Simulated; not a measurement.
# States layer by layer in N/Hf(0001)

The density of states of N/Hf(0001), projected onto the atoms of each layer (PBE, 6 × 6 k-points in the plane). Symbols along the top name the layers, the dashed line is the Fermi level. The brightest or darkest 1 % of values share one colour.

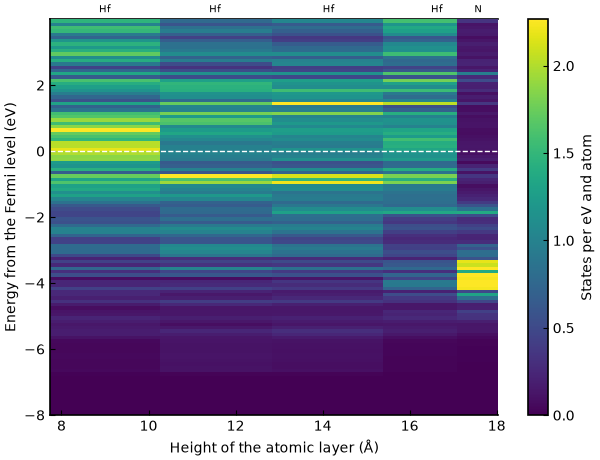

The filled N states in this window gather around −3.8 eV: 67 % of them lie within 0.75 eV of it. Within 1 eV of the Fermi level the Hf layer at 9.0 Å has the most states, 1.68 per eV and atom, and the N layer at 17.6 Å (one atom a cell, where full layers have four) the fewest, 0.15. There is one N atom to 35.5 Å² of surface. N sits on the upper face alone, in fcc hollows; whether it would rather sit elsewhere isn't told here. The lower face is bare. Spin–orbit coupling is left out.

Unless a measurement is named, the values are calculated.

Run time: 8.8 min on 4 threads of Arm Neoverse V1, shared host (relaxation of atoms and DOS, PBE, Hf16N, 17 atoms, k-mesh 6×6×1, cutoff 420 eV).
